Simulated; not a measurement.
# Layer-resolved density of states of O/Rh(111)

The density of states of O/Rh(111), projected onto the atoms of each layer (PBE, 6 × 6 k-points in the plane). Symbols along the top name the layers, the dashed line is the Fermi level. The brightest or darkest 1 % of values share one colour.

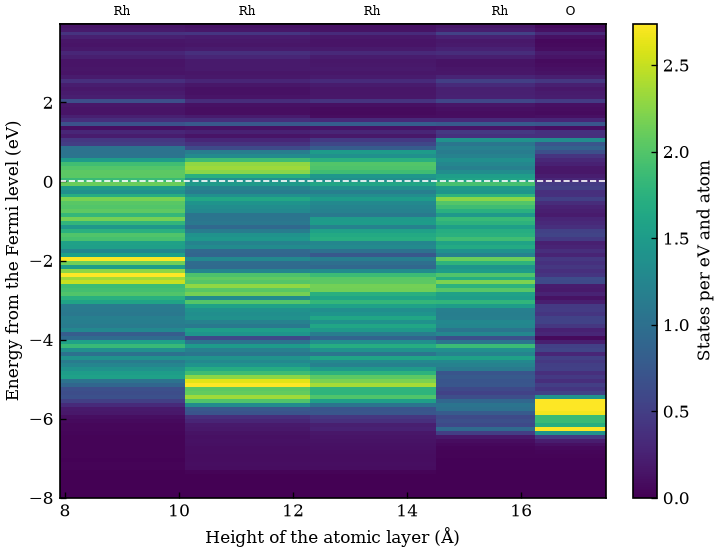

The filled O states in this window gather around −5.9 eV: 59 % of them lie within 0.75 eV of it. Within 1 eV of the Fermi level the Rh layer at 9.0 Å has the most states, 1.70 per eV and atom, and the O layer at 16.9 Å (one atom a cell, where full layers have four) the fewest, 0.38. There is one O atom to 25.0 Å² of surface. O sits on the upper face alone, in fcc hollows; whether it would rather sit elsewhere isn't told here. The lower face is bare.

Unless a measurement is named, the values are calculated.

Measured cost: 70 s on 4 threads of Intel Xeon Platinum 8488C (Sapphire Rapids), shared host (relaxation of atoms and DOS, PBE, Rh16O, 17 atoms, k-mesh 6×6×1, cutoff 420 eV).
